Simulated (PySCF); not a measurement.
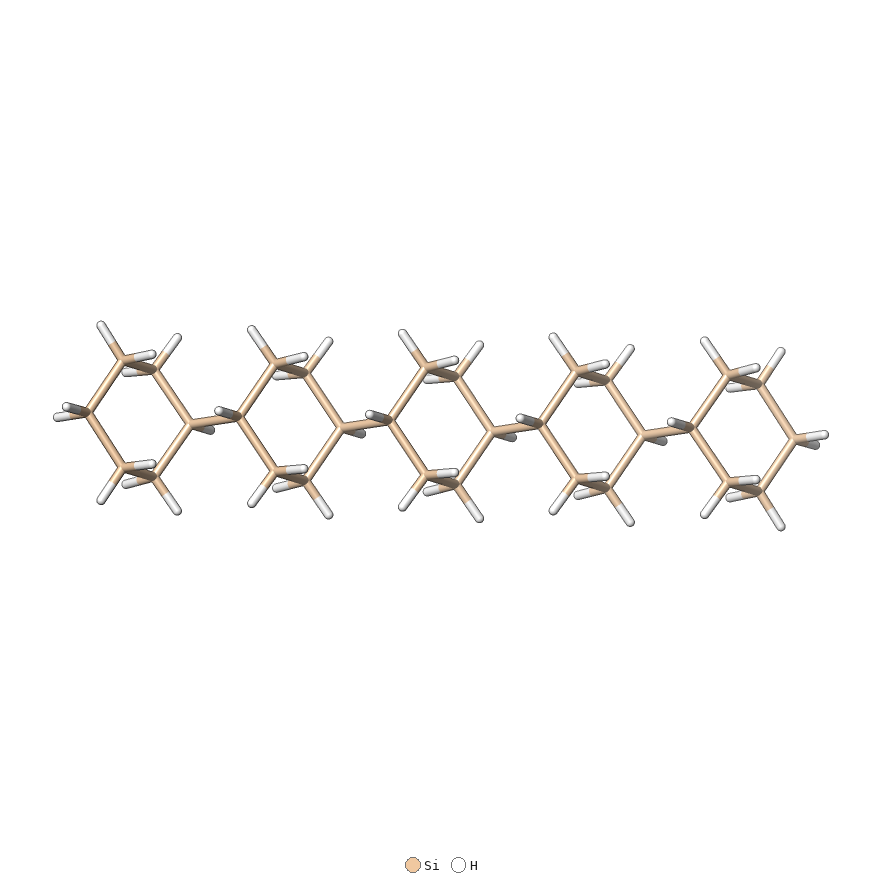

The computed structure is the end point of a GFN2-xTB optimisation. No frequency run is at hand to confirm it as a minimum. Method: KT3/pcSseg-1, gas phase (PySCF 2.14.0).

Question: What is the dipole moment?

Answer: 0.01 D.

Question: Estimate the LUMO energy (Kohn–Sham orbital).

Answer: −1.92 eV.

Question: Give the HOMO energy (Kohn–Sham orbital) at this level.

Answer: −6.84 eV.

The geometry is semi-empirical. Around Si such bond lengths and angles can be off by a tenth of an ångström or more and by several degrees, and values that hang on the shape move with them.

Timing: the KT3/pcSseg-1 NMR shielding run behind this (82 atoms in its input) took 59 s on 4 threads of Arm Neoverse V2, with a peak memory of 1.8 GiB. The host was shared, so the time is rough.
